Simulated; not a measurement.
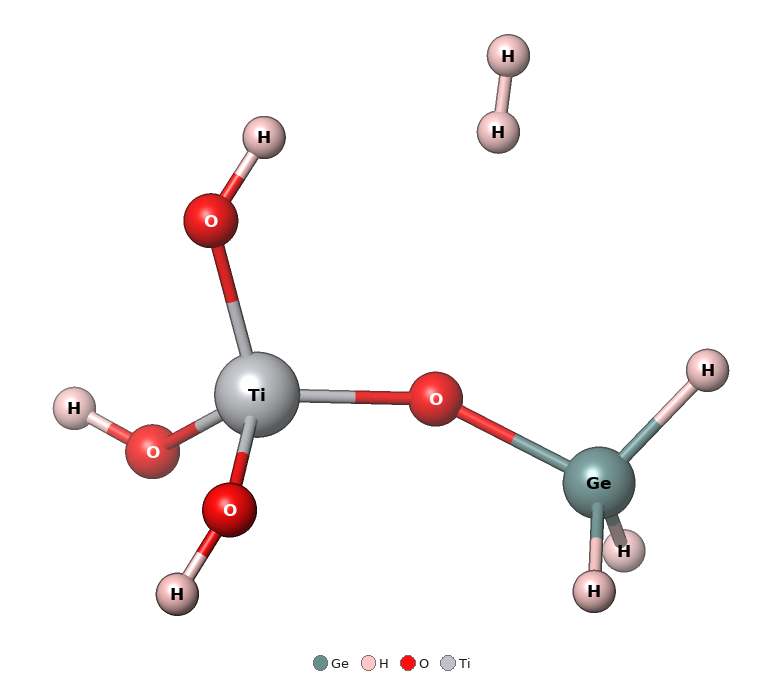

Distant atoms are faded towards the background colour. Charge 0, singlet. Computed geometry: PBE0-D4/def2-TZVP optimisation.

**List the symmetry elements and name the point group.**

It has no symmetry element but the identity, so the point group is C1. The group has 1 operation. The geometry is chiral, and symmetry allows a dipole moment.

The PBE0-D4/def2-TZVP run behind this (14 atoms in its input) took 2.5 min on one NVIDIA H100 GPU, with 4 threads of AMD EPYC 7R13. The host and GPU were shared, so the time is rough. The program was a development build.
